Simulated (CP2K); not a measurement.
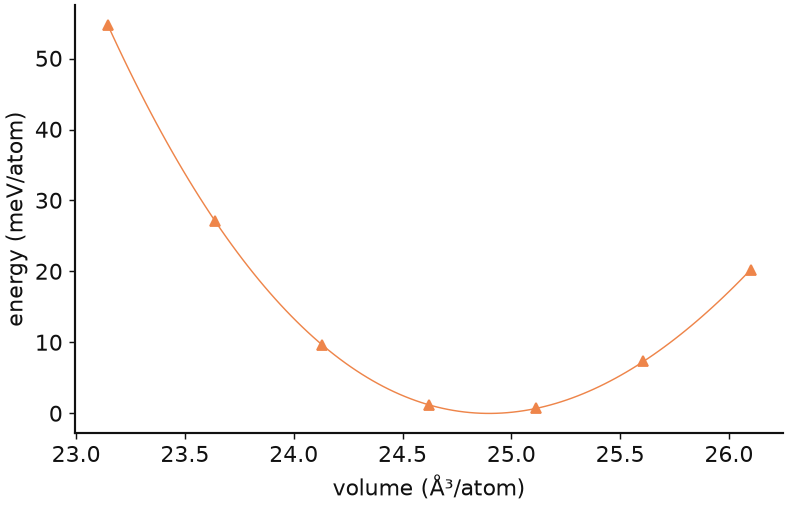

The figure shows the energy against volume for WAu, space group F-43m (No. 216) (cell built by us, not taken from a database).

Cell as given: a = 4.114 Å, b = 4.114 Å, c = 4.114 Å, α = 60.00°, β = 60.00°, γ = 60.00°; 2 atoms.

Calculation (CP2K 2026.2): DFT in Gaussian orbitals with a plane-wave density, no spin polarisation; energies at scaled volumes of the given cell, shape and fractions fixed, counted from the fit's minimum, third-order Birch-Murnaghan fit. Level: PBE.

k mesh 8×8×8; occupations Fermi–Dirac; smearing width 0.05 eV; potentials GTH PBE with UZH TZVP basis; density cutoff 6803 eV; program settings ngrids 5, basis sets W TZVP-MOLOPT-PBE-GTH-q14, basis sets Au TZVP-MOLOPT-PBE-GTH-q11, cutoff ry 500 Ry, rel cutoff ry 60 Ry.

Tabulate the plotted points.

```
volume (Å³/atom)  energy (meV/atom)
           23.14              54.78
           23.64              27.16
           24.13               9.68
           24.62               1.20
           25.11               0.71
           25.61               7.33
           26.10              20.26
```

Note: spin-orbit coupling left out, heavy elements.

The PBE equation of state behind this (2 atoms in its input) took 11 min (wall time) on one thread of Arm Neoverse V1. The host was shared with other jobs.
